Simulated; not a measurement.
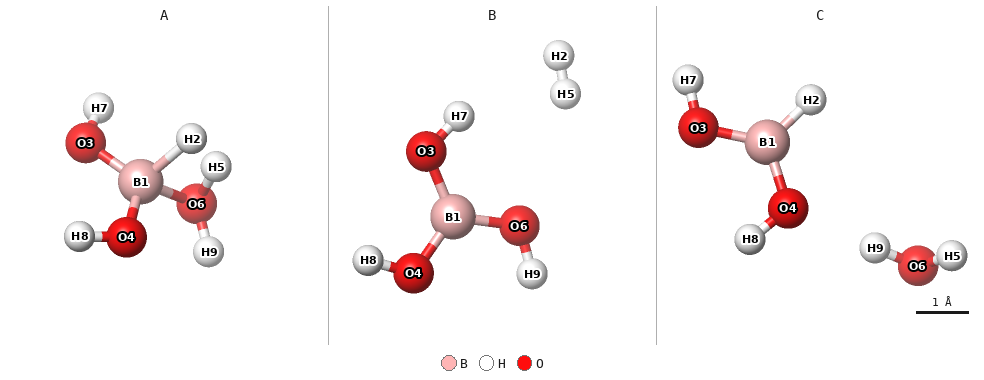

Three geometries of BH₅O₃: a saddle point and the two minima that it joins, in shuffled order. A ball-and-stick model, seen at a tilt. Sticks join atoms that are closer than about 1.2 times the sum of their covalent radii (a little more with hydrogen).

Stationary points at PBE0-D4/def2-TZVP, single-point energies with CCSD(T)/CBS, PBE0-D4, SPW92 (LDA), wB97M-V, PBE-D4, RPA@PBE (def2-TZVPP where no basis is named). The energies are electronic, without zero-point or thermal terms, and both ends are the minima reached downhill from the saddle, with any fragments still in contact. CCSD(T)/CBS stands for a frozen-core estimate: MP2 correlation extrapolated from def2-TZVPP and def2-QZVPP, CCSD(T) minus MP2 from the smaller set.

**Which frame is the transition state, what reaction does it lead through, and what barrier is to be expected?**

Frame A is the saddle point. Counted by bonded pieces, C holds BH₃O₂ + H₂O and B holds BH₃O₃ + H₂. From C over the saddle to B, bonds form: B1–O6 (3.84 → 1.59 → 1.37 Å), H2–H5 (4.05 → 1.07 → 0.75 Å). Bonds break: B1–H2 (1.20 → 1.41 → 3.81 Å), H5–O6 (0.96 → 1.20 → 2.73 Å). The saddle has one imaginary mode, 1401i cm⁻¹. With CCSD(T)/CBS the barrier is 37.2 kcal/mol from C and 57.6 kcal/mol from B, and B lies 20.3 kcal/mol below C.

| level | barrier from C (kcal/mol) | barrier from B (kcal/mol) | B less C (kcal/mol) |
| --- | --- | --- | --- |
| CCSD(T)/CBS | 37.2 | 57.6 | −20.3 |
| PBE0-D4 | 31.6 | 52.1 | −20.5 |
| SPW92 (LDA) | 19.0 | 40.2 | −21.2 |
| wB97M-V | 34.0 | 55.2 | −21.2 |
| PBE-D4 | 28.7 | 48.7 | −20.0 |
| RPA@PBE | 36.5 | 56.6 | −20.1 |

Against CCSD(T)/CBS, RPA@PBE comes closest on the barrier from C (−0.8 kcal/mol) and SPW92 (LDA) misses most (−18.2 kcal/mol).

Run times: 18 of the runs behind this (inputs of 9 atoms) took 0.75 to 68 s of wall time each (median 2.1 s), on 4 threads of Intel Xeon Platinum 8259CL. Among them: PBE-D4/def2-TZVPP (3 runs), 1 to 1.1 s each; PBE0-D4/def2-TZVPP (3 runs), 1.4 to 1.6 s each; wB97M-V/def2-TZVPP (3 runs), 3.6 to 4.7 s each; PBE0-D4/def2-TZVP vibrational analysis (3 runs), 52 to 68 s each. Launch command: `dft run in.yaml --threads 4 --pin off --events-out ev --progress --plain --max-ram 9574MiB`. This isn't a like-for-like benchmark. The hosts were shared with other jobs. The program was a development build.
